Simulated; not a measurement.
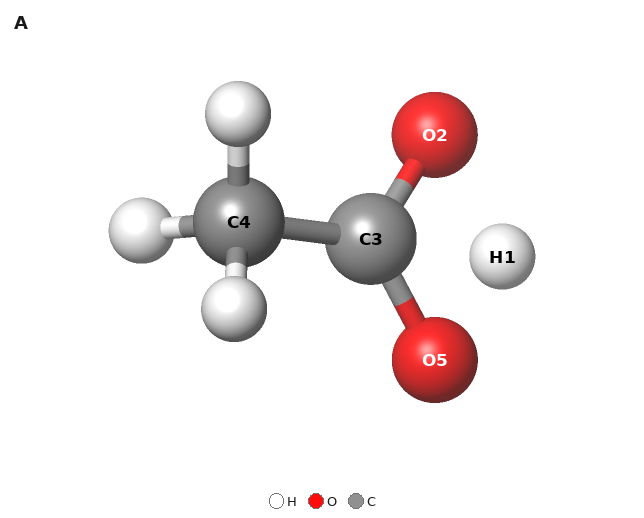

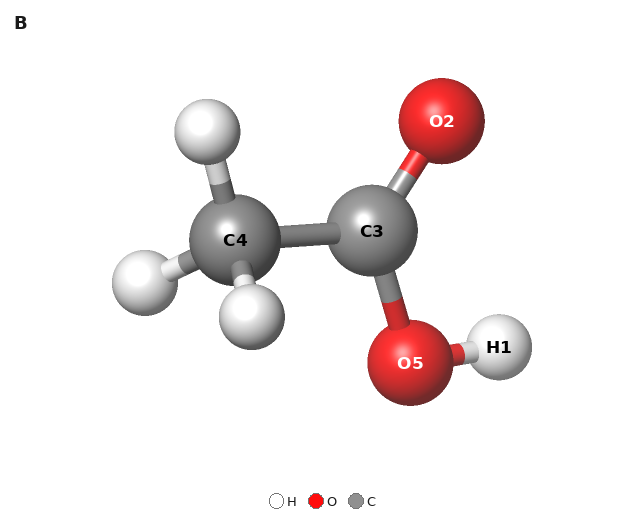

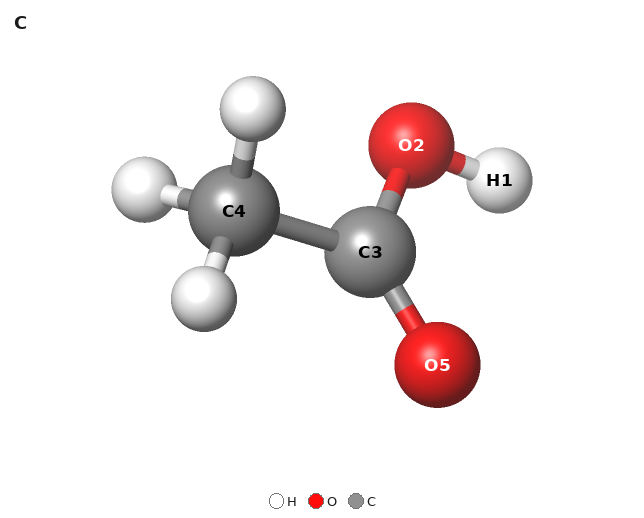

Three stationary points along one reaction path, in mixed order. Sticks follow a distance rule, so a partial bond may show as a full stick or not at all. The species is neutral and a spin singlet. Geometries: PBE0-D4/def2-TZVP; all other levels are single points on them, and energies count from the start as drawn. Program: an electronic-structure code. In CBS estimates cores are frozen, and CCSD(T) − MP2 is taken in the smaller basis.

> Which panel shows the transition state?

A.

> Which bonds form and which break from C to B?

Formed: H1–O5; broken: H1–O2. At the saddle point H1···O5 is 1.29 Å, H1···O2 is 1.29 Å.

Give the electronic barrier and the reaction energy from C to B in kcal/mol (no zero-point energy) with CCSD(T)/CBS (MP2 limit from def2-TZVPP and def2-QZVPP plus CCSD(T) − MP2).

```csv
level,barrier,reaction energy
CCSD(T)/CBS (MP2 limit from def2-TZVPP and def2-QZVPP plus CCSD(T) − MP2),35.0,0.0
```
